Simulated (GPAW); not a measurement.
# Polarising 1T-SbSI monolayer with a field along the normal

The dipole of the cell at several fields, atoms fixed. What does the strongest field give, and what length does the slope stand for?

**Method.** GPAW 26.7.0, plane waves (400 eV), PAW setups, PBE, 9×9 mesh, a dipole layer in the vacuum; geometry relaxed without an applied field with GPAW. The cell's area is 14.44 Å², and e/ε0 = 180.95 V Å.

What came out, but for one run:

```tsv
field (V/Å)	dipole (e Å)
−0.2	−0.1198
−0.1	−0.0763
−0.05	−0.0545
0.05	−0.0109
0.1	0.0108
0.2	0.0544
0.3	?
```

**Question.** What is the dipole at 0.3 V/Å?

**Working.** A line through the 6 points has the slope α = 0.436 e Å per V/Å and the intercept p₀ = −0.0327 e Å (r.m.s. residual 2.7e−05). At 0.3 V/Å it gives p = −0.0327 + 0.436 × 0.3 = 0.0979 e Å; the run gives 0.0980 e Å, so the response stays linear to 0.0 % of the induced part. Dividing by ε0 and the area: α/(ε0 A) = 0.436 × 180.95 / 14.44 = 5.46 Å, against 3.45 Å between the outer nuclei. For a gapped layer this length is t(1 − 1/ε), so it fixes ε only once a thickness t is chosen.

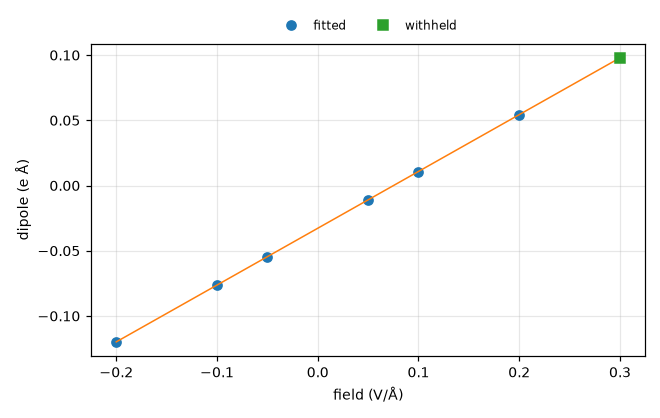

The line and the withheld run.

Caveats: This is the electronic response alone; ions that move would add to it in polar layers. No run was spin-polarised, so magnetic states weren't tested. Spin-orbit coupling is left out, which matters for the heavier atoms here. Layers with unlike faces were relaxed with their cell in a fully periodic cell without the dipole layer, so their atoms felt a small spurious field.

Measured cost of this study's runs, whether or not they are used above (GPAW, PBE, SbSI, 3 atoms, k-mesh 9×9), all on 1 thread of Intel Xeon Platinum 8375C at 2.90GHz (Ice Lake), shared host:

| run | cutoff | runs | wall time |
| --- | --- | --- | --- |
| relaxation | 600 eV | 1 | 5.8 min |
| whole script | 400 eV | 8 | 15 to 44 s each |

[Logs are printed without paths, hosts, clocks, repeated set-up lines and the standing remarks that a program may print on its own settings, such as how far it seeks lower states.]
